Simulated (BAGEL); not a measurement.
**Cu2 (SMILES [Cu][Cu]), run twice**

Wanted: the vertical excitations of Cu2, CIS/def2-SVPD (density fitting with svp-jkfit).

The results are computed with BAGEL 1.2.2.

5 further runs of the same task are left out: 2 that didn't finish, 3 set aside as unsound or not needed.

## Step 1: The system as given

Cu2: 2 atoms, total charge 0, spin state singlet. As SMILES, `[Cu][Cu]`. The bond length is the measured one.

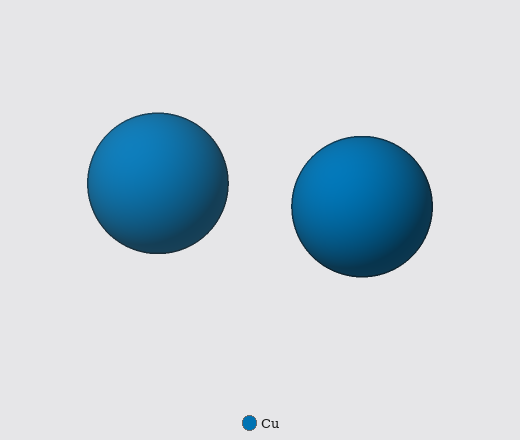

The structure, seen from a chosen angle (copper blue).

## Step 2: Try one

File cis.json:

```json
{ "bagel" : [

{
  "title" : "molecule",
  "basis" : "def2-svpd.json",
  "df_basis" : "svp-jkfit",
  "angstrom" : true,
  "geometry" : [
    { "atom" : "Cu", "xyz" : [       0.000000,       0.000000,       0.000000 ] },
    { "atom" : "Cu", "xyz" : [       0.000000,       0.000000,       2.219700 ] }
  ]
},

{
  "title" : "hf",
  "maxiter" : 2
},

{
  "title" : "cis",
  "nstate" : 4
}

]}
```

The basis set def2-SVPD is read from a file made from the Basis Set Exchange's data (not shown).

Started as:

```sh
$ BAGEL_NUM_THREADS=1 BAGEL cis.json > cis.out
```

Log:

```text
* using 1 threads per process

  ===============================================================
  ===============================================================

  *** Geometry ***

  { "atom" : "Cu", "xyz" : [      0.000000,      0.000000,      0.000000 ] },
  { "atom" : "Cu", "xyz" : [      0.000000,      0.000000,      4.194625 ] },

  Number of auxiliary basis functions:      528

  Since a DF basis is specified, we compute 2- and 3-index integrals:
    o Being stored without compression. Storage requirement is 0.020 GB

  Number of basis functions:       68
  Number of electrons      :       58

    * METHOD: MOLECULE                             0.27

  *** RHF ***

  === Nuclear Repulsion ===
   200.4946768363

      * DIIS with orbital gradients will be used.

  === RHF iteration (def2-svpd.json) ===
      0      -3276.56096842          0.04351377           0.08
      1      -3273.78803572          0.09977430           0.07
    * Max iteration reached in SCF.

    * Permanent dipole moment:
           (    0.000000,    -0.000000,     0.000000) a.u.

    * METHOD: HF                                   0.30

  === CIS iteration ===

        0     0     0.16559409     0.00188696      0.04
        0     1     0.31164589     0.00420772      0.00
        0     2     0.31164589     0.00420772      0.00
        0     3     0.33939015     0.00437821      0.00

        1     0     0.16313519     0.00036548      0.04
        1     1     0.30724735     0.00048527      0.00
        1     2     0.30724735     0.00048527      0.00
        1     3     0.33275229     0.00079908      0.00

        2     0     0.16304909     0.00003876      0.04
        2     1     0.30709409     0.00005409      0.00
        2     2     0.30709409     0.00005409      0.00
        2     3     0.33245519     0.00006001      0.00

        3     0     0.16304821     0.00000575      0.05
        3     1     0.30709285     0.00000885      0.00
        3     2     0.30709285     0.00000885      0.00
        3     3     0.33245287     0.00001771      0.00

        4     0     0.16304820     0.00000072      0.05
        4     1     0.30709284     0.00000099      0.00
        4     2     0.30709284     0.00000099      0.00
        4     3     0.33245278     0.00000277      0.00

        5 *   0     0.16304820     0.00000072      0.01
        5 *   1     0.30709284     0.00000099      0.00
        5 *   2     0.30709284     0.00000099      0.00
        5     3     0.33245278     0.00000040      0.00

    * CIS converged

    * Permanent dipole moment: Transition 0 -> 0
           (   -0.000000,    -0.000000,     1.643600) a.u.

    * Permanent dipole moment: Transition 0 -> 1
           (    0.237517,    -1.436251,    -0.000000) a.u.

    * Permanent dipole moment: Transition 0 -> 2
           (   -1.436251,    -0.237517,    -0.000000) a.u.

    * Permanent dipole moment: Transition 0 -> 3
           (    0.000000,     0.000000,    -0.000000) a.u.

    * METHOD: CIS                                  0.43

  ===============================================================
```

It took 1.1 s on 1 thread of Arm Neoverse V1, shared host; peak memory 0.21 GiB.

## Step 3: Diagnosis

The iterations ended before the threshold was met.

The fault: the iteration cap is too low for convergence. To mend it: iteration cap at its default in place of 2.

## Step 4: Second attempt

File input.json:

```json
{ "bagel" : [

{
  "title" : "molecule",
  "basis" : "def2-svpd.json",
  "df_basis" : "svp-jkfit",
  "angstrom" : "true",
  "geometry" : [
    { "atom" : "Cu", "xyz" : [    0.000000,    0.000000,    0.000000 ] },
    { "atom" : "Cu", "xyz" : [    0.000000,    0.000000,    2.219700 ] }
  ]
},
{ "title" : "hf" },
{ "title" : "cis", "nstate" : 4 }

]}
```

The basis set def2-SVPD is read from a file made from the Basis Set Exchange's data (not shown).

Started as:

```sh
$ BAGEL_NUM_THREADS=1 BAGEL input.json > input.out
```

Log:

```text
* using 1 threads per process

  ===============================================================
  ===============================================================

  *** Geometry ***

  { "atom" : "Cu", "xyz" : [      0.000000,      0.000000,      0.000000 ] },
  { "atom" : "Cu", "xyz" : [      0.000000,      0.000000,      4.194625 ] },

  Number of auxiliary basis functions:      528

  Since a DF basis is specified, we compute 2- and 3-index integrals:
    o Being stored without compression. Storage requirement is 0.020 GB

  Number of basis functions:       68
  Number of electrons      :       58

    * METHOD: MOLECULE                             0.27

  *** RHF ***

  === Nuclear Repulsion ===
   200.4946768363

      * DIIS with orbital gradients will be used.

  === RHF iteration (def2-svpd.json) ===
      0      -3276.56096842          0.04351377           0.08
      1      -3273.78803572          0.09977430           0.08
      2      -3277.38691749          0.00340177           0.07
      3      -3277.39616693          0.00101978           0.08
      4      -3277.39699370          0.00036032           0.07
      5      -3277.39725297          0.00013672           0.07
[... 7 lines of this table left out ...]
     13      -3277.39730312          0.00000002           0.07
     14      -3277.39730312          0.00000001           0.07
    * SCF iteration converged.

    * Permanent dipole moment:
           (    0.000000,    -0.000000,    -0.000000) a.u.

    * METHOD: HF                                   1.24

  === CIS iteration ===

        0     0     0.12207710     0.00198986      0.05
        0     1     0.15099829     0.00253113      0.00
        0     2     0.15099829     0.00253113      0.00
        0     3     0.17563774     0.00244864      0.00

        1     0     0.11648529     0.00143309      0.04
[... 46 lines of this table left out ...]
       10 *   2     0.14393625     0.00000050      0.00
       10     3     0.16450277     0.00000060      0.00

    * CIS converged

    * Permanent dipole moment: Transition 0 -> 0
           (    0.000000,     0.000000,    -2.030529) a.u.

    * Permanent dipole moment: Transition 0 -> 1
           (    0.004690,    -1.836678,    -0.000000) a.u.

    * Permanent dipole moment: Transition 0 -> 2
           (    1.836678,     0.004690,     0.000000) a.u.

    * Permanent dipole moment: Transition 0 -> 3
           (   -0.000000,     0.000000,     0.000000) a.u.

    * METHOD: CIS                                  0.63

  ===============================================================
```

Wall time 2.2 s (1 thread of Arm Neoverse V1, shared host); peak memory 0.21 GiB.

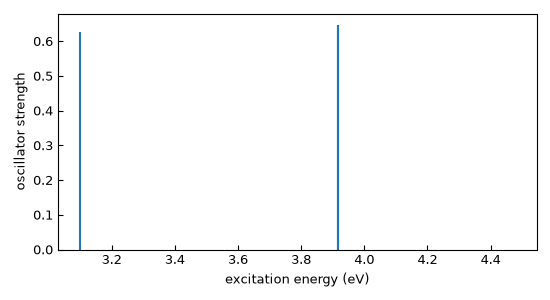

Vertical excitations as sticks.

The roots found:

```csv
excited state,energy (eV),strength
1,3.099,0.6260
2,3.917,0.6474
3,3.917,0.6474
4,4.476,0.0000
```

## Step 5: Summary of results

At CIS/def2-SVPD (density fitting with svp-jkfit):

```
                         quantity           value
ground-state or mean-field energy  -3277.39730 Eh
         lowest excitation energy         3.10 eV
```

What this shows: The brightest of the 4 transitions from the ground state lies at 3.92 eV (317 nm, f = 1.295, degenerate roots summed); the lowest, at 3.10 eV, has f = 0.626.
